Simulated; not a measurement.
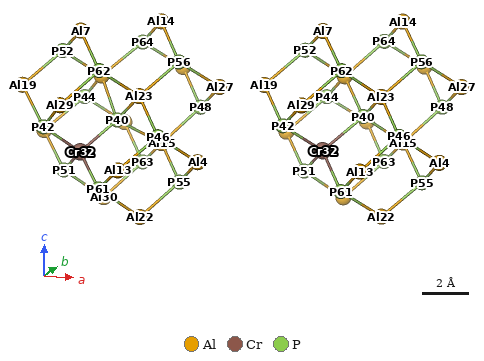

Two geometries of a defect cell of composition Al₃₁CrP₃₂ (cell charge +3), drawn at one scale. One is the start of a relaxation, the other its converged end. Style: ball-and-stick. Shown: the atoms within 5.0 Å of the atom that moves most (axes of the cell of the calculation (origin shifted)), slightly off an axis.

Level of theory: DFT, PBEsol, PAW, plane waves. Settings: plane-wave cutoff 420 eV; k-point mesh 1 × 1 × 1; mesh shifted by (0.25, 0.25, 0.25); no spin polarisation; atoms relaxed in a fixed cell; force threshold 0.03 eV/Å; at most 80 steps.

Q: Which of the two is the end point?

A: The left one is the relaxed one. A P atom moves most: 0.24 Å along [−1 −1 −1]. By element the largest moves are P 0.24 Å, Al 0.11 Å, Cr 0.05 Å. The cell doesn't change. Among the contacts that change: Cr–P 2.371 → 2.176 Å, Cr–P 2.386 → 2.219 Å, Al–P 2.351 → 2.517 Å, Al–P 2.381 → 2.518 Å. Among the angles between lasting bonds that change: Al–P–Cr 108.9° → 114.0°, Al–P–Al 109.5° → 104.6°, Al–P–Al 109.3° → 104.6°. After 4 geometry steps the energy has fallen by 1.143 eV per cell of the calculation. Largest force component: 1.4 eV/Å at the start, 0.017 eV/Å at the end. Cost: 40 s on 7 threads of Arm Neoverse-V2, peak memory 1.9 GiB.

Limits of the set-up: an element that often carries a moment was run without spin polarisation; the cell is charged, on a uniform background, and energies carry no finite-size correction.
